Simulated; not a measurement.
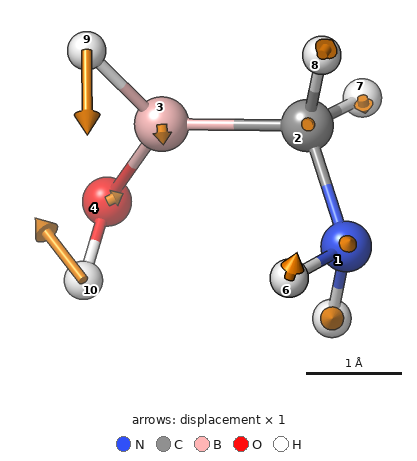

A relaxation of CH$_{6}$BNO (coarse preliminary run). The starting structure is drawn; orange arrows show the displacements, at their true length. The two geometries are superimposed by the best rigid fit.

The picture is a ball-and-stick view, seen at a tilt.

The start comes from a force field.

Theory: RKS PBE-D4/def2-SVP. Set-up: force threshold 0.03 eV/Å; at most 200 steps.

Atoms of which element are displaced furthest, and by how much?

Answer. Hydrogen: up to 0.99 Å, against 0.23 Å for boron.

What did the optimiser do to the structure, and how much energy did it gain?

Answer. Over 13 geometry steps the energy falls by 32.5 kcal/mol. Largest force component: 3.7 eV/Å at the start, 0.0058 eV/Å at the end. The atom that moves furthest after the best rigid fit is an H atom (0.99 Å). Largest moves by element: H 0.99 Å, B 0.23 Å, N 0.20 Å, O 0.20 Å, C 0.12 Å. Near-neighbour distances that change, for instance: B–O 1.529 → 1.369 Å, C–N 1.402 → 1.492 Å, H–N 1.110 → 1.030 Å, H–O 1.007 → 0.974 Å. Among the angles between lasting bonds that change: B–O–H 98.3° → 112.1°, N–C–B 111.3° → 103.1°, B–C–H 107.4° → 115.2°. Among other motions, groups turn about B–O by about 85°, B–C by about 40°. The run took of the order of 22 core-seconds on a shared host.
